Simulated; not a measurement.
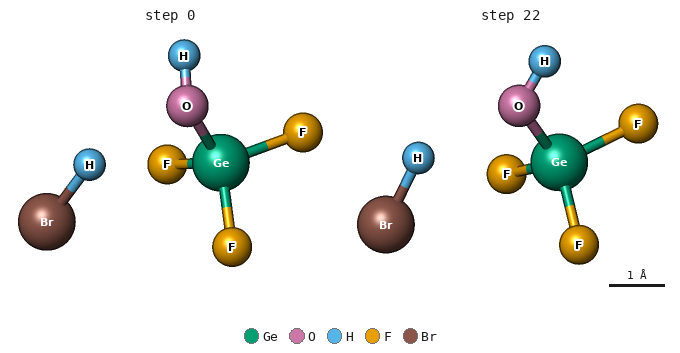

The structure of GeH2OBrF3 before (left) and after (right) a relaxation, at one scale.

Style: ball-and-stick. Shown at a tilt.

The run prepares an end point of a later path (reaction) calculation, from a guessed geometry.

These are results of RKS BHLYP-D4/def2-SVP, not measurements.

Input file:
```yaml
crystal:
  periodic: [false, false, false]
  atoms:
    - { symbol: Ge, position_ang: [-0.148162, 0.131562, 0.029149] }
    - { symbol: O, position_ang: [-0.123937, 0.065969, 1.776113] }
    - { symbol: H, position_ang: [-0.985982, 0.08406, 2.19424] }
    - { symbol: F, position_ang: [1.43419, 0.272611, -0.53497] }
    - { symbol: F, position_ang: [-1.013979, 1.493803, -0.493542] }
    - { symbol: F, position_ang: [-0.922691, -1.197856, -0.673299] }
    - { symbol: Br, position_ang: [1.68479, -2.710408, 1.270576] }
    - { symbol: H, position_ang: [1.26407, -1.604341, 2.183233] }
basis:
  gaussian: { orbitals: def2-SVP }
hamiltonian:
  xc: { name: BHLYP }
  dispersion: d4
relax:
  f_tol: 0.03
  max_steps: 50
```

Run as
```bash
dft run input.yaml --threads 4 --pin off --max-ram 5120MiB --backend cpu --events-out ev --progress --plain --runs-dir out
```

Summarise the run.

H3 moves most after the best rigid fit: 0.47 Å. By element the largest moves are H 0.47 Å, O 0.20 Å, F 0.18 Å, Br 0.15 Å, Ge 0.05 Å. Near-neighbour distances that change, for instance: Br7–H8 1.494 → 1.418 Å, Ge1–O2 1.748 → 1.727 Å. Among the angles between lasting bonds that change: O2–Ge1–F4 108.9° → 112.0°, F4–Ge1–F6 110.9° → 108.6°. Groups turn about Ge1–O2 by about 50°. After 19 accepted moves (22 points after the start) the energy has fallen by 2.23 kcal/mol. The largest force component goes from 1.3 to 0.025 eV/Å. The line search rejected the trial steps at points 9, 11, 17 of the run. The forces were under the threshold at step 8, but the run went on from there.

Limits of the set-up: the start holds two separate molecules, 2.2 Å apart at their closest, whose relative position is a soft coordinate.

The BHLYP-D4/def2-SVP relaxation behind this (8 atoms in its input) needed 64 s on 4 threads of Arm Neoverse V1, with a peak memory of 0.39 GiB. The host was shared, and the program was a development build.
